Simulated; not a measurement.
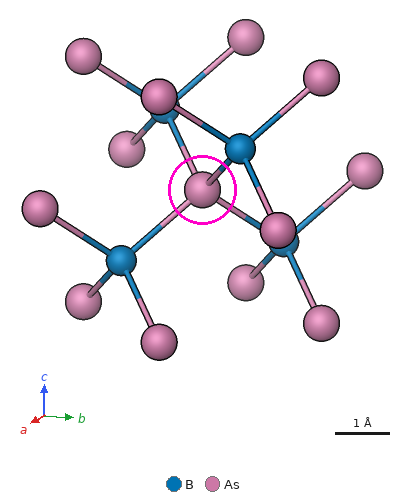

Perfect BAs. Style: ball-and-stick. Shown: the atoms within 3.8 Å of one point, slightly off an axis.

All numbers below come from an electronic-structure code, DFT, PBEsol, PAW, plane waves. (plane-wave cutoff 420 eV; k-point mesh 1 × 1 × 1; mesh shifted by (0.25, 0.25, 0.25); no spin polarisation) Fermi-Dirac smearing of 0.01 eV. A uniform background neutralises the charged cell. The axes drawn are those of the host's conventional cell.

An arsenic atom is replaced by silicon at the ringed place, in charge state −1. The supercell has 64 sites, and the atoms are relaxed at the host's cell.

### How do the neighbours respond?

In the host the As atom has 4 B at 2.06 Å; the Si atom ends with 4 B at 2.03 Å. Of the host's atoms, a boron atom moves furthest from its site, by 0.04 Å.

The relaxed defect, seen from the same direction:

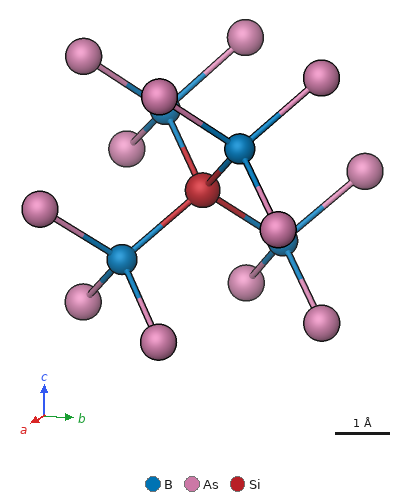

Limits of the set-up: the cell is charged, on a uniform background, and energies carry no finite-size correction.

Run time: the PBEsol relaxation behind this (64 atoms in its input) needed 5.3 s on one NVIDIA GB300 GPU, with 8 threads of Arm Neoverse V2. Command: `dft run in.yaml --threads 8 --pin off --max-ram 118750MiB --runs-dir r --events-out ev --progress --plain --backend cuda --devices 0,`. The machine was shared, and the program was a development build.
